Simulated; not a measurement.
## Electronic structure of C₃H₁₀Cl₃FOSiTi in real space

The calculation's input:

```
crystal:
  periodic: [false, false, false]
  atoms:
    - {symbol: Si, position_ang: [-0.377824, -0.027229, -0.403739]}
    - {symbol: F, position_ang: [0.608802, -1.313265, 0.499008]}
    - {symbol: C, position_ang: [-0.113371, 1.465416, -1.527601]}
    - {symbol: C, position_ang: [-1.845059, 0.176780, 0.722164]}
    - {symbol: C, position_ang: [-0.714870, -1.364626, -1.682372]}
    - {symbol: Ti, position_ang: [1.901176, -0.505506, 1.814552]}
    - {symbol: O, position_ang: [0.963201, 0.820341, 0.802491]}
    - {symbol: Cl, position_ang: [3.553733, -1.642164, 0.961638]}
    - {symbol: Cl, position_ang: [0.934218, -1.512706, 3.487473]}
    - {symbol: Cl, position_ang: [2.992874, 1.108045, 2.851756]}
    - {symbol: H, position_ang: [-0.156068, 2.425142, -1.005866]}
    - {symbol: H, position_ang: [0.852151, 1.402251, -2.037823]}
    - {symbol: H, position_ang: [-0.885543, 1.469453, -2.301762]}
    - {symbol: H, position_ang: [-2.764005, 0.171079, 0.128582]}
    - {symbol: H, position_ang: [-1.810994, 1.111252, 1.285392]}
    - {symbol: H, position_ang: [-1.906251, -0.649162, 1.435232]}
    - {symbol: H, position_ang: [0.182455, -1.584509, -2.267992]}
    - {symbol: H, position_ang: [-1.483196, -1.019330, -2.380065]}
    - {symbol: H, position_ang: [-1.047770, -2.298402, -1.226377]}
    - {symbol: H, position_ang: [1.116341, 1.767238, 0.845311]}
basis:
  gaussian: {orbitals: def2-TZVPP}
hamiltonian: {xc: pbe0, dispersion: d4}
output: {orbitals: {seedname: orbitals}}
```

Launched as:

```sh
dft run in.yaml --threads 11 --pin off --events-out ev --progress --plain --max-ram 110592MiB --backend cuda --devices 0, --max-vram 75GiB
```

A transition-state structure; geometry: PBE0-D4/def2-TZVP.

Theory: RKS PBE0-D4/def2-TZVPP.

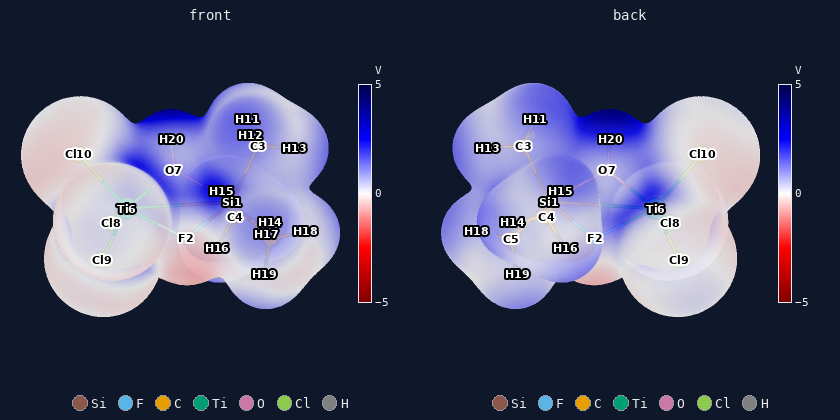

Figure 1. The electrostatic potential painted on the density surface at 0.004 e/bohr³, seen from the front and from behind; red is negative and blue positive.

Where is the surface potential most negative and most positive?

Answer. The most negative region (about −0.7 V) lies over F2, the most positive (about +4.0 V) over H20. Cl8 shows a σ-hole: about +0.2 V at the tip opposite its bond, against about −0.2 V on its flanks. Cl9 shows a σ-hole: about +0.2 V at the tip opposite its bond, against about −0.2 V on its flanks.

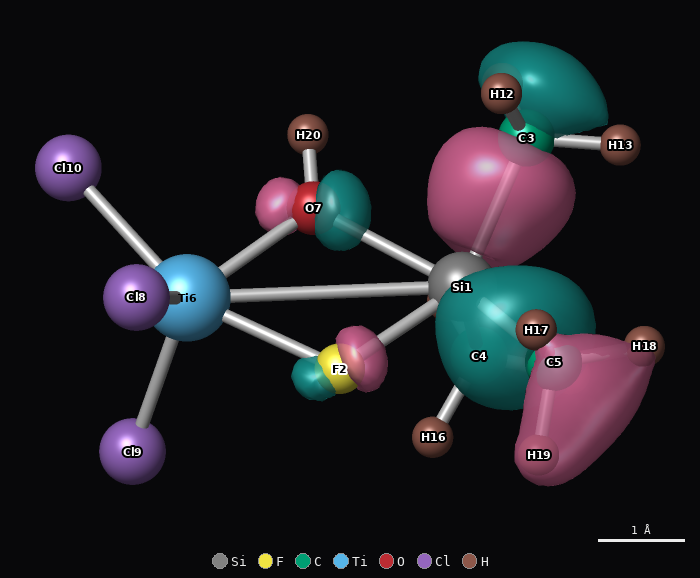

Figure 2. One frontier orbital at ±0.15 Å⁻³ᐟ² (teal and pink are the two phases), seen at a tilt.

Which orbital is it: HOMO or LUMO?

Answer. The HOMO, at −8.16 eV. Its weight (Hirshfeld) is mainly on C5 (about 30 %), C3 (about 20 %) and Si1 (about 20 %).

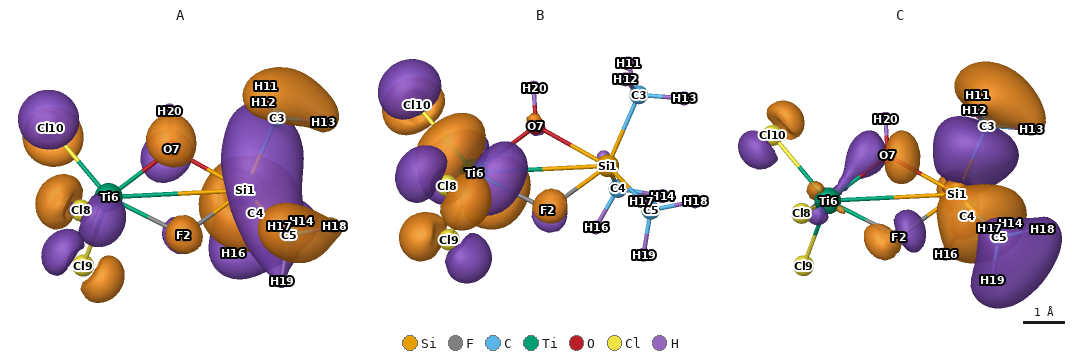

Figure 3. Three frontier orbitals at ±0.08 Å⁻³ᐟ² (orange and purple are the two phases), in no order.

Order the three orbitals by energy and name them.

Answer. A is the HOMO−1 (−8.81 eV). Its weight (Hirshfeld) is mainly on C4 (about 30 %), Si1 (about 20 %), C3 (about 10 %) and C5 (about 5 %). C is the HOMO (−8.16 eV). Its weight (Hirshfeld) is mainly on C5 (about 30 %), C3 (about 20 %) and Si1 (about 20 %). B is the LUMO (−3.43 eV). Its weight (Hirshfeld) is mainly on Ti6 (about 75 %), Cl10 (about 10 %) and Cl8 (about 5 %).

What is the HOMO–LUMO gap?

Answer. 4.73 eV between the orbital energies.

The PBE0-D4/def2-TZVPP run behind this (20 atoms in its input) took 2.5 s on one NVIDIA H100 GPU, with 11 threads of AMD EPYC 7R13. The host was shared, so the time is rough. The program was a development build.
